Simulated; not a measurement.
C2H10BNSi (SMILES CBC(N)[SiH3])

Input file:

```
crystal:
  periodic: [false, false, false]
  atoms:
    - {symbol: C, position_ang: [-1.417610, 0.671941, 1.330822]}
    - {symbol: B, position_ang: [-0.876825, 0.647691, -0.130345]}
    - {symbol: C, position_ang: [0.007660, -0.483568, -0.686401]}
    - {symbol: N, position_ang: [0.211931, -1.651228, 0.152352]}
    - {symbol: Si, position_ang: [1.686224, 0.425177, -0.782421]}
    - {symbol: H, position_ang: [-1.509416, 1.677865, 1.746130]}
    - {symbol: H, position_ang: [-0.854506, 0.035633, 2.017098]}
    - {symbol: H, position_ang: [-2.443450, 0.273161, 1.295989]}
    - {symbol: H, position_ang: [-1.127457, 1.549737, -0.886474]}
    - {symbol: H, position_ang: [-0.239099, -0.684084, -1.743132]}
    - {symbol: H, position_ang: [0.768765, -2.361609, -0.301653]}
    - {symbol: H, position_ang: [-0.660310, -2.068123, 0.447434]}
    - {symbol: H, position_ang: [1.987691, 1.140317, 0.485177]}
    - {symbol: H, position_ang: [2.730601, -0.611958, -1.001632]}
    - {symbol: H, position_ang: [1.713800, 1.388547, -1.913642]}
basis:
  gaussian: {orbitals: def2-TZVPP}
hamiltonian: {xc: pbe0, dispersion: d4}
output: {orbitals: {seedname: orbitals}}
```

Launched as:

```sh
dft run in.yaml --threads 4 --pin off --events-out ev --progress --plain --max-ram 10444MiB
```

Geometry: PBE0-D4/def2-TZVP.

All numbers below come from an electronic-structure code, RKS PBE0-D4/def2-TZVPP.

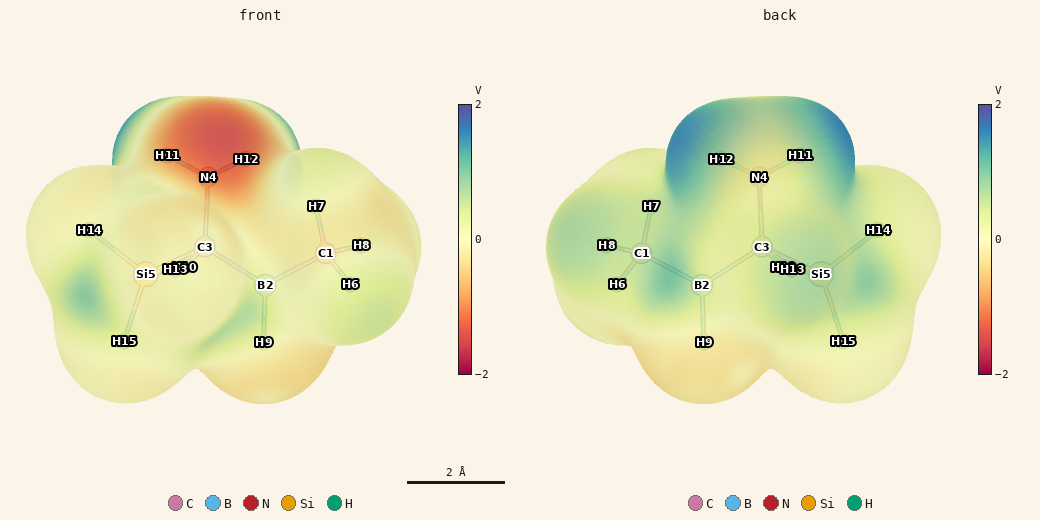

Figure 1. The electrostatic potential painted on the density surface at 0.002 e/bohr³, seen from the front and from behind; the colour scale runs from red (negative) to blue (positive).

Which sites attract a positive test charge, and which a negative one?

A positive charge is drawn to the negative regions and a negative charge to the positive ones. The most negative region (about −1.5 V, or −35 kcal/mol for a unit charge) lies over N4, the most positive (about +1.6 V, or +37 kcal/mol for a unit charge) over H11 and H12. N4 is a likely acceptor of a hydrogen bond.

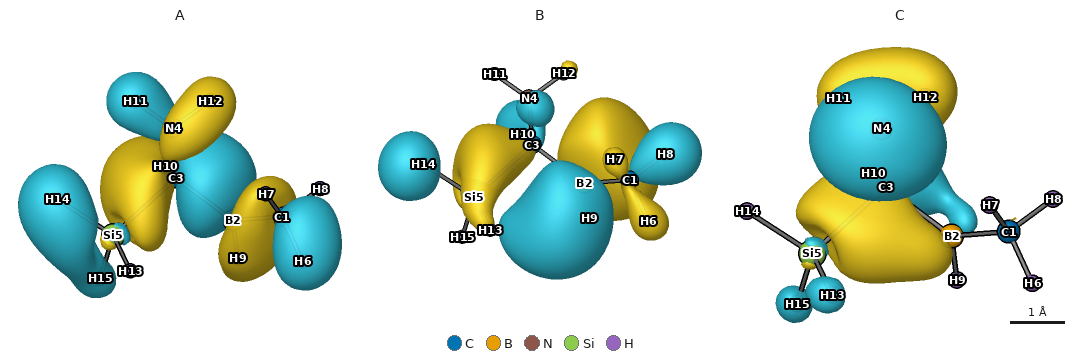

Figure 2. Three frontier orbitals at ±0.08 Å⁻³ᐟ² (yellow and cyan are the two phases), in no order.

Which picture is the HOMO−1, the HOMO and the LUMO?

A is the HOMO−1 (−8.33 eV). It lies mainly on C3 (about 35 %), B2 (about 15 %), Si5 (about 15 %), C1 (about 10 %) and N4 (about 5 %). C is the HOMO (−6.96 eV). Its weight (Hirshfeld) is mainly on N4 (about 60 %), C3 (about 15 %), Si5 (about 5 %) and H10 (about 5 %). B is the LUMO (−0.78 eV). Its weight (Hirshfeld) is mainly on B2 (about 45 %), Si5 (about 15 %), C3 (about 10 %), C1 (about 10 %) and H9 (about 5 %).

What is the HOMO–LUMO gap?

6.18 eV between the orbital energies.

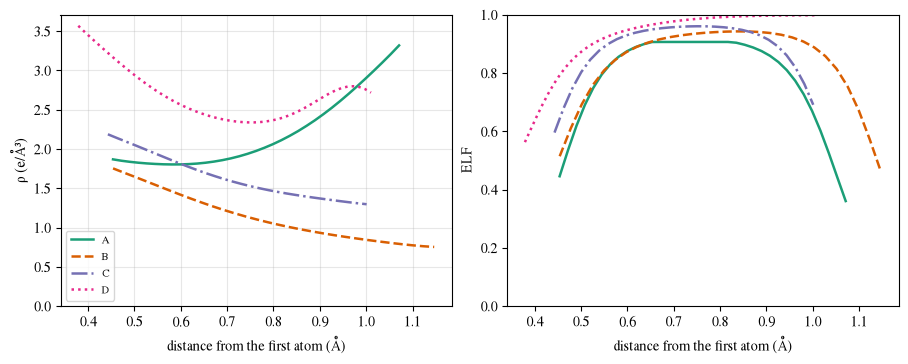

Figure 3. Electron density and electron localisation function along straight lines between neighbouring atoms. The curves leave out the atomic cores.

Which curve belongs to which contact (C–B, C–N, C–Si and N–H)? The first atom named is at distance zero.

Curve A: C–N (1.45 Å): ρ at the midpoint is about 1.9 e/Å³; the ELF peaks at about 0.90 between the atoms, as expected for localised, covalent bonding. Curve B: C–Si (1.91 Å): ρ is about 0.88 e/Å³ halfway; the ELF peaks at about 0.95 between the atoms; a covalent bond. Curve C: C–B (1.54 Å): the density is about 1.5 e/Å³ at the midpoint; the ELF peaks at about 0.95 between the atoms, as expected for a covalent bond. Curve D: N–H (1.01 Å): ρ at the midpoint is about 2.9 e/Å³; the ELF climbs to about 1 towards the hydrogen, as it does in any bond to H; an ordinary covalent bond to hydrogen.

Run time: the PBE0-D4/def2-TZVPP single point behind this (15 atoms in its input) took 3.6 s of wall time on 4 threads of Arm Neoverse V2. The host was shared, so the time is rough. The program was a development build.
